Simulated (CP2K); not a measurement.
# AlH2S2 (SMILES [SH][Al][SH]) at MNDOD

We compute a single-point energy of AlH2S2. 

Program for the calculation: CP2K 2026.2.

## 1. The system as given

AlH2S2: 5 atoms, total charge 0, spin state doublet. As SMILES, `[SH][Al][SH]`. The shape comes from GFN2-xTB, which is rough for such elements, and wasn't checked as a minimum.

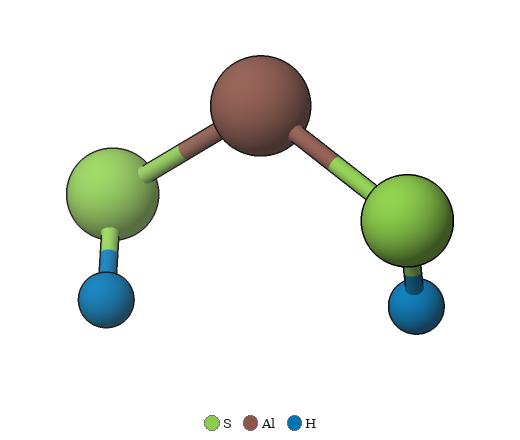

The structure, seen from a chosen angle (sulfur green, aluminium brown, hydrogen blue).

## 2. A single-point energy at MNDOD

molecule.pdb

```
HETATM    1 S    MOL A   1      -1.918  -0.261  -0.335  1.00  0.00           S
HETATM    2 Al   MOL A   1      -0.326   1.209   0.190  1.00  0.00          AL
HETATM    3 S    MOL A   1       1.813   0.620   0.406  1.00  0.00           S
HETATM    4 H    MOL A   1      -1.319  -1.269   0.293  1.00  0.00           H
HETATM    5 H    MOL A   1       1.751  -0.299  -0.555  1.00  0.00           H
END
```

gas.inp

```
&GLOBAL
    PROJECT gas
    RUN_TYPE ENERGY
    PRINT_LEVEL MEDIUM
&END

&FORCE_EVAL
    METHOD Quickstep
    &DFT
        MULTIPLICITY 2
        UKS T
        &QS
            METHOD MNDOD
            EPS_DEFAULT 1.0E-12
            &SE
                &COULOMB
                    CUTOFF [angstrom] 50
                    RC_RANGE [angstrom] 0
                &END
                &EXCHANGE
                    CUTOFF [angstrom] 50
                    RC_RANGE [angstrom] 0
                &END
            &END
        &END
        &POISSON
            PERIODIC NONE
            POISSON_SOLVER ANALYTIC
        &END
        &SCF
            SCF_GUESS ATOMIC
            EPS_SCF 1.0E-06
            MAX_SCF 80
            &DIAGONALIZATION
                ALGORITHM STANDARD
            &END
            &MIXING
                METHOD DIRECT_P_MIXING
                ALPHA 0.4
            &END
        &END
        &PRINT
            &MOMENTS
                PERIODIC F
                REFERENCE COM
                MAX_MOMENT 1
            &END
            &MO ON
                ENERGIES T
                OCCUPATION_NUMBERS T
                NDIGITS 6
                &EACH
                    QS_SCF 0
                &END
                ADD_LAST NUMERIC
            &END
            &HIRSHFELD OFF
            &END
        &END
    &END
    &SUBSYS
        &CELL
            ABC 15.7 14.5 13
            PERIODIC NONE
        &END
        &TOPOLOGY
            COORD_FILE_NAME molecule.pdb
            COORD_FILE_FORMAT PDB
            CONN_FILE_FORMAT OFF
            &CENTER_COORDINATES
            &END
        &END
    &END
&END
```

The run is started by

```
$ OMP_NUM_THREADS=1 cp2k.psmp -i gas.inp > gas.out 2>&1
```

Standard output:

```text
CP2K| version string:                                       CP2K version 2026.2
 CP2K| Input file name                                                   gas.inp

 GLOBAL| Basis set file name                                           BASIS_SET
 GLOBAL| Potential file name                                           POTENTIAL
 GLOBAL| Coordinate file name                                       molecule.pdb
 GLOBAL| Method name                                                        CP2K
 GLOBAL| Project name                                                        gas
 GLOBAL| Run type                                                         ENERGY
 GLOBAL| FFT library                                                       FFTW3
 GLOBAL| Diagonalization library                                       ScaLAPACK
 GLOBAL| Global print level                                               MEDIUM
 GLOBAL| Total number of message passing processes                             1
 GLOBAL| Number of threads for this process                                    1
 GLOBAL| CPU model name                                                  UNKNOWN

 CELL| Volume [angstrom^3]:                                          2959.450000
 CELL| Vector a [angstrom]:      15.700     0.000     0.000   |a| =    15.700000
 CELL| Vector b [angstrom]:       0.000    14.500     0.000   |b| =    14.500000
 CELL| Vector c [angstrom]:       0.000     0.000    13.000   |c| =    13.000000
 CELL| Angle (b,c), alpha [degree]:                                    90.000000
 CELL| Angle (a,c), beta  [degree]:                                    90.000000
 CELL| Angle (a,b), gamma [degree]:                                    90.000000
 CELL| Numerically orthorhombic:                                             YES
 CELL| Periodicity                                                          NONE

                                   2008 - 2015

 SEMIEMPIRICAL|                             Coulomb Integral cutoff/taper values
 SEMIEMPIRICAL| Cutoff [a.u.]                                             94.486
 SEMIEMPIRICAL| Taper  [a.u.]                                             94.486
 SEMIEMPIRICAL| Range  [a.u.]                                              0.000

 SEMIEMPIRICAL|                            Exchange Integral cutoff/taper values
 SEMIEMPIRICAL| Cutoff [a.u.]                                             94.486
 SEMIEMPIRICAL| Taper  [a.u.]                                             94.486
 SEMIEMPIRICAL| Range  [a.u.]                                              0.000

 ATOMIC KIND INFORMATION

  1. Atomic kind: S                                     Number of atoms:       2

     Orbital Basis Set                                             Sulfur_STO-6G

       Number of orbital shell sets:                                           3
       Number of orbital shells:                                               3
       Number of primitive Cartesian functions:                               18
       Number of Cartesian basis functions:                                   10
       Number of spherical basis functions:                                    9
       Norm type:                                                              2

     AE Potential information for                                         Sulfur
       Gaussian exponent of the core charge distribution:               1.922338
       Electronic configuration (s p d ...):                       2   4   0   0

  2. Atomic kind: AL                                    Number of atoms:       1

     Orbital Basis Set                                          Aluminium_STO-6G

       Number of orbital shell sets:                                           3
       Number of orbital shells:                                               3
       Number of primitive Cartesian functions:                               18
       Number of Cartesian basis functions:                                   10
       Number of spherical basis functions:                                    9
       Norm type:                                                              2

     AE Potential information for                                      Aluminium
       Gaussian exponent of the core charge distribution:               1.436369
       Electronic configuration (s p d ...):                       2   1   0   0

  3. Atomic kind: H                                     Number of atoms:       2

     Orbital Basis Set                                           Hydrogen_STO-6G

       Number of orbital shell sets:                                           1
       Number of orbital shells:                                               1
       Number of primitive Cartesian functions:                                6
       Number of Cartesian basis functions:                                    1
       Number of spherical basis functions:                                    1
       Norm type:                                                              2

     AE Potential information for                                       Hydrogen
       Gaussian exponent of the core charge distribution:              12.500000
       Electronic configuration (s p d ...):                       1   0   0   0

 MOLECULE KIND INFORMATION

 All atoms are their own molecule, skipping detailed information

 TOTAL NUMBERS AND MAXIMUM NUMBERS

  Total number of            - Atomic kinds:                                   3
                             - Atoms:                                          5
                             - Shell sets:                                    11
                             - Shells:                                        11
                             - Primitive Cartesian functions:                 66
                             - Cartesian basis functions:                     32
                             - Spherical basis functions:                     29

  Maximum angular momentum of the orbital basis functions:                     2

 MODULE QUICKSTEP: ATOMIC COORDINATES IN ANGSTROM

   Atom Kind Element         X             Y             Z       Z(eff)     Mass
      1    1 S    16      5.984500      7.019000      6.239500   6.0000  32.0650
      2    2 AL   13      7.576500      8.489000      6.764500   3.0000  26.9815
      3    1 S    16      9.715500      7.900000      6.980500   6.0000  32.0650
      4    3 H     1      6.583500      6.011000      6.867500   1.0000   1.0079
      5    3 H     1      9.653500      6.981000      6.019500   1.0000   1.0079

 SCF PARAMETERS         Density guess:                                    ATOMIC
                        --------------------------------------------------------
                        max_scf:                                              80
                        max_scf_history:                                       0
                        max_diis:                                              4
                        --------------------------------------------------------
                        eps_scf:                                        1.00E-06
                        eps_scf_history:                                0.00E+00
                        eps_diis:                                       1.00E-01
                        eps_eigval:                                     1.00E-05
                        --------------------------------------------------------
                        level_shift [a.u.]:                             0.000000
                        --------------------------------------------------------
                        Mixing method:                           DIRECT_P_MIXING
                        --------------------------------------------------------
                        No outer SCF

 PW_GRID| Information for grid number                                          1
 PW_GRID| Cutoff [a.u.]                                                      1.0
 PW_GRID| spherical cutoff:                                                   NO
 PW_GRID|   Bounds   1             -7       7                Points:          15
 PW_GRID|   Bounds   2             -7       7                Points:          15
 PW_GRID|   Bounds   3             -6       5                Points:          12
 PW_GRID| Volume element (a.u.^3)   7.397         Volume (a.u.^3)     19971.3588
 PW_GRID| Grid span                                                    FULLSPACE

 POISSON| Solver                                                        ANALYTIC
 POISSON| Periodicity                                                       NONE

 Extrapolation method: initial_guess

 Spin 1

 Number of electrons:                                                          9
 Number of occupied orbitals:                                                  9
 Number of molecular orbitals:                                                 9

 Spin 2

 Number of electrons:                                                          8
 Number of occupied orbitals:                                                  8
 Number of molecular orbitals:                                                 8

 Number of orbital functions:                                                 29
 Number of independent orbital functions:                                     29

 SCF WAVEFUNCTION OPTIMIZATION

  Step     Update method      Time    Convergence         Total energy    Change
  ------------------------------------------------------------------------------
     1 P_Mix/Diag. 0.40E+00    0.0     0.54828372       -14.2001531476 -1.42E+01
     2 P_Mix/Diag. 0.40E+00    0.0     0.30347184       -15.0159026971 -8.16E-01
     3 P_Mix/Diag. 0.40E+00    0.0     0.16075404       -15.6222053181 -6.06E-01
     4 P_Mix/Diag. 0.40E+00    0.0     0.08160507       -16.0357378868 -4.14E-01
     5 DIIS/Diag.  0.62E-02    0.0     0.18510071       -16.3053283635 -2.70E-01
     6 P_Mix/Diag. 0.40E+00    0.0     0.01818299       -16.7586563888 -4.53E-01
     7 DIIS/Diag.  0.14E-02    0.0     0.01874657       -16.7587820592 -1.26E-04
     8 DIIS/Diag.  0.29E-02    0.0     0.00781477       -16.7591580115 -3.76E-04
     9 DIIS/Diag.  0.37E-02    0.0     0.00650245       -16.7590525770  1.05E-04
    10 DIIS/Diag.  0.30E-02    0.0     0.00979609       -16.7591460886 -9.35E-05
    11 DIIS/Diag.  0.39E-02    0.0     0.04257958       -16.7590109862  1.35E-04
    12 DIIS/Diag.  0.44E-04    0.0     0.00024620       -16.7593402869 -3.29E-04
    13 DIIS/Diag.  0.11E-04    0.0     0.00004054       -16.7593403688 -8.19E-08
    14 DIIS/Diag.  0.46E-05    0.0     0.00001627       -16.7593403793 -1.05E-08
    15 DIIS/Diag.  0.30E-05    0.0     0.00001690       -16.7593403810 -1.75E-09
    16 DIIS/Diag.  0.21E-05    0.0     0.00001245       -16.7593403817 -6.69E-10
    17 DIIS/Diag.  0.14E-05    0.0     0.00001049       -16.7593403819 -1.73E-10
    18 DIIS/Diag.  0.80E-06    0.0     0.00000456       -16.7593403819 -6.76E-11
    19 DIIS/Diag.  0.55E-06    0.0     0.00000437       -16.7593403820 -1.68E-11
    20 DIIS/Diag.  0.32E-06    0.0     0.00000150       -16.7593403820 -1.07E-11
    21 DIIS/Diag.  0.24E-06    0.0     0.00000336       -16.7593403820 -2.14E-12
    22 DIIS/Diag.  0.69E-07    0.0     0.00000340       -16.7593403820 -3.03E-12
    23 DIIS/Diag.  0.24E-06    0.0     0.00000120       -16.7593403820  2.65E-12
    24 DIIS/Diag.  0.18E-06    0.0     0.00000055       -16.7593403820 -1.41E-12

  *** SCF run converged in    24 steps ***

  Core-core repulsion energy [eV]:                            519.52230543165217
  Core Hamiltonian energy [eV]:                              -738.37185082924464
  Two-electron integral energy [eV]:                         -474.39059783823262
  Electronic energy [eV]:                                    -975.56714974836109

  Total energy [eV]:                                         -456.04484431670875

  Atomic reference energy [eV]:                               454.35418413975503
  Heat of formation [kcal/mol]:                               -38.98755296710391

 MO| ALPHA EIGENVALUES AND OCCUPATION NUMBERS
 MO|
 MO|  Index      Eigenvalue [a.u.]        Eigenvalue [eV]             Occupation
 MO|      1              -0.764534             -20.804027               1.000000
 MO|      2              -0.762719             -20.754638               1.000000
 MO|      3              -0.531942             -14.474884               1.000000
 MO|      4              -0.512743             -13.952454               1.000000
 MO|      5              -0.421803             -11.477843               1.000000
 MO|      6              -0.381273             -10.374953               1.000000
 MO|      7              -0.370283             -10.075923               1.000000
 MO|      8              -0.356778              -9.708424               1.000000
 MO|      9              -0.308238              -8.387591               1.000000
 MO| Sum:                                                               9.000000
 MO| E(Fermi):           -0.308238 a.u.         -8.387591 eV

 MO| BETA EIGENVALUES AND OCCUPATION NUMBERS
 MO|
 MO|  Index      Eigenvalue [a.u.]        Eigenvalue [eV]             Occupation
 MO|      1              -0.762521             -20.749242               1.000000
 MO|      2              -0.759421             -20.664907               1.000000
 MO|      3              -0.523632             -14.248763               1.000000
 MO|      4              -0.509135             -13.854273               1.000000
 MO|      5              -0.414753             -11.285996               1.000000
 MO|      6              -0.377986             -10.285526               1.000000
 MO|      7              -0.364671              -9.923197               1.000000
 MO|      8              -0.355968              -9.686395               1.000000
 MO| Sum:                                                               8.000000
 MO| E(Fermi):           -0.355968 a.u.         -9.686395 eV

 POPULATION ANALYSIS

 # Atom  Element  Kind  Atomic population (alpha,beta)   Net charge  Spin moment
      1     S        1           3.086725     3.047203    -0.133927     0.039522
      3     S        1           3.087745     3.047467    -0.135213     0.040278
      2     AL       2           1.847962     0.936971     0.215067     0.910991
      4     H        3           0.488944     0.484236     0.026820     0.004709
      5     H        3           0.488624     0.484123     0.027253     0.004501
 # Total charge and spin         9.000000     8.000000    -0.000000

 SE_DIPOLE| Dipole type                                             non-periodic
 SE_DIPOLE| Moment [a.u.]          -0.02949186       0.08975004       0.02693670
 SE_DIPOLE| Moment [Debye]         -0.07496082       0.22812181       0.06846627
 SE_DIPOLE| Derivative [a.u.]       0.00000000       0.00000000       0.00000000

 ENERGY| Total FORCE_EVAL ( QS ) energy [hartree]            -16.759340381978756

 MEMORY| Estimated peak process memory [MiB]                                 138

 -------------------------------------------------------------------------------
 ----                             MULTIGRID INFO                            ----
 -------------------------------------------------------------------------------
 total grid count     :          1806              cutoff [a.u.]            1.00

 -------------------------------------------------------------------------------
 -                                                                             -
 -                                T I M I N G                                  -
 -                                                                             -
 -------------------------------------------------------------------------------
 SUBROUTINE                       CALLS  ASD         SELF TIME        TOTAL TIME
                                MAXIMUM       AVERAGE  MAXIMUM  AVERAGE  MAXIMUM
 CP2K                                 1  1.0    0.002    0.002    0.051    0.051
 qs_energies                          1  2.0    0.000    0.000    0.045    0.045
 scf_env_do_scf                       1  3.0    0.000    0.000    0.043    0.043
 scf_env_do_scf_inner_loop           24  4.0    0.001    0.001    0.043    0.043
 qs_scf_new_mos                      24  5.0    0.000    0.000    0.028    0.028
 calculate_dm_sparse                 48  6.0    0.000    0.000    0.014    0.014
 cp_dbcsr_plus_fm_fm_t               48  7.0    0.000    0.000    0.014    0.014
 qs_ks_update_qs_env                 24  5.0    0.000    0.000    0.013    0.013
 rebuild_ks_matrix                   24  6.0    0.000    0.000    0.012    0.012
 build_se_fock_matrix                24  7.0    0.000    0.000    0.012    0.012
 dbcsr_multiply_generic              48  8.0    0.001    0.001    0.011    0.011
 build_fock_matrix_coulomb           24  8.0    0.002    0.002    0.008    0.008
 eigensolver_simple                  48  6.0    0.001    0.001    0.006    0.006
 make_m2s                            96  9.0    0.000    0.000    0.005    0.005
 qs_diis_b_step                      23  6.0    0.000    0.000    0.005    0.005
 -------------------------------------------------------------------------------

 -------------------------------------------------------------------------------
```

It took 0.24 s on 1 thread of Arm Neoverse V2, shared host.

## 3. What came out

At MNDOD:

| quantity | value |
| --- | --- |
| total energy | -16.75934 Eh |
| dipole moment | 0.25 D |
| HOMO energy (highest over α and β) | -8.39 eV |
| heat of formation | -39.0 kcal/mol |
